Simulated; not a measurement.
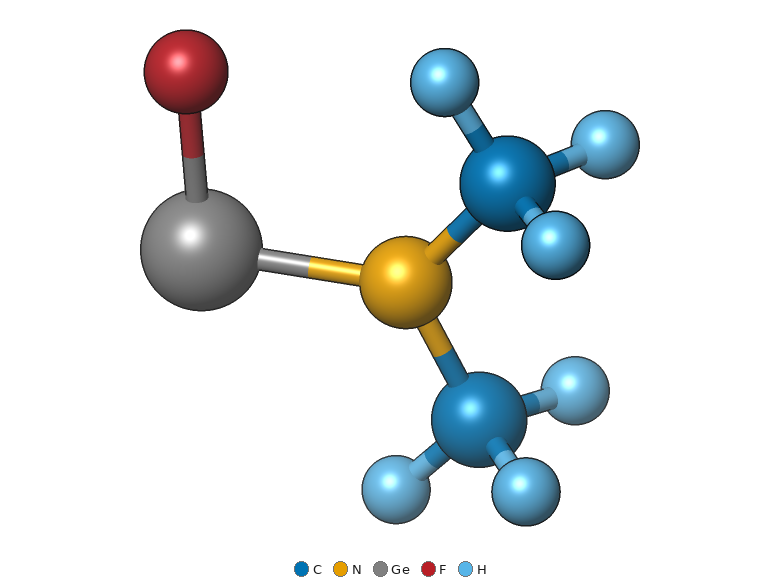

The structure as it stands in the input.

Input:

```yaml
crystal:
  periodic: [false, false, false]
  atoms:
    - {symbol: C, position_ang: [-0.930645, 0.657870, -0.224342]}
    - {symbol: N, position_ang: [0.338068, 0.056680, 0.103781]}
    - {symbol: C, position_ang: [0.352355, -1.381550, 0.004556]}
    - {symbol: Ge, position_ang: [1.856363, 0.926195, 0.609712]}
    - {symbol: F, position_ang: [1.189081, 2.566902, 0.531464]}
    - {symbol: H, position_ang: [-1.224300, 0.414897, -1.253759]}
    - {symbol: H, position_ang: [-0.867980, 1.740558, -0.124945]}
    - {symbol: H, position_ang: [-1.722093, 0.287975, 0.440263]}
    - {symbol: H, position_ang: [0.115389, -1.715329, -1.013778]}
    - {symbol: H, position_ang: [1.340150, -1.774033, 0.265400]}
    - {symbol: H, position_ang: [-0.380890, -1.837066, 0.682349]}
basis:
  gaussian: {orbitals: def2-SVP}
hamiltonian: {xc: {name: revPBE}, dispersion: d4}
md: {timestep: 2 fs, n_steps: 20, ensemble: nvt_nose_hoover, temperature: 300, initial_velocities: maxwell_boltzmann, seed: 602}
```

Command:

```sh
dft run in.yaml --threads 4 --pin off --events-out ev --progress --plain --max-ram 10444MiB
```

Result (its end):

```
mean field -62879.65645336 eV, -2310.7847532992 hartree, gradient 1.9e-5 eV, S^2 0.000000; 1 other end points of the search recorded, 0 dependent functions left out
the calculation of the forces begins
reference -62879.65649469 eV, -2310.7847548180 hartree; 33, 33 occupied and 85, 85 virtual orbitals, 1335 factors
md step    20: t =    40.00 fs  T =   116.7 K  F+E_penalty+E_count = -62880.39385880 eV  E_kin = 0.135735 eV  conserved = -62880.26917666 eV  (31 SCF iters, 5 dispersion substeps)
Total energy: -62880.39390013 eV, -2310.8118539679 hartree
Atom 0 at    -1.080979     0.552293    -0.217334 Å, force     0.640693    -0.079287     0.978070 eV/Å
Atom 1 at     0.244248     0.021881     0.060858 Å, force     1.360552     0.773301     1.002795 eV/Å
Atom 2 at     0.384305    -1.420731    -0.054813 Å, force     1.347315     0.064879    -0.272222 eV/Å
Atom 3 at     1.851150     0.935032     0.630940 Å, force    -0.812385    -0.263511    -0.374893 eV/Å
Atom 4 at     1.355945     2.674457     0.517793 Å, force    -0.232695    -0.397144    -0.012974 eV/Å
Atom 5 at    -1.278558     0.226205    -1.228714 Å, force    -1.083765    -0.226714    -0.886213 eV/Å
Atom 6 at    -1.081984     1.646483    -0.181772 Å, force     0.233025     0.464875    -0.067914 eV/Å
Atom 7 at    -1.840611     0.229742     0.552039 Å, force     0.141148    -0.232763    -0.564967 eV/Å
Atom 8 at     0.219143    -1.745188    -1.131676 Å, force    -0.041817    -0.143335     0.748203 eV/Å
Atom 9 at     1.440944    -1.747304     0.271303 Å, force    -0.833484     0.437158    -0.573937 eV/Å
Atom 10 at    -0.253678    -1.948364     0.662812 Å, force    -0.718586    -0.397458     0.024053 eV/Å
Dipole moment:    -0.189027    -0.486485    -0.051933 e Å
```

The calculation finished and met its thresholds.

Run time: the run behind this (11 atoms in its input) needed 16 s of wall time on 4 threads of Intel Xeon 6975P-C. The host was shared with other jobs. The program was a development build.
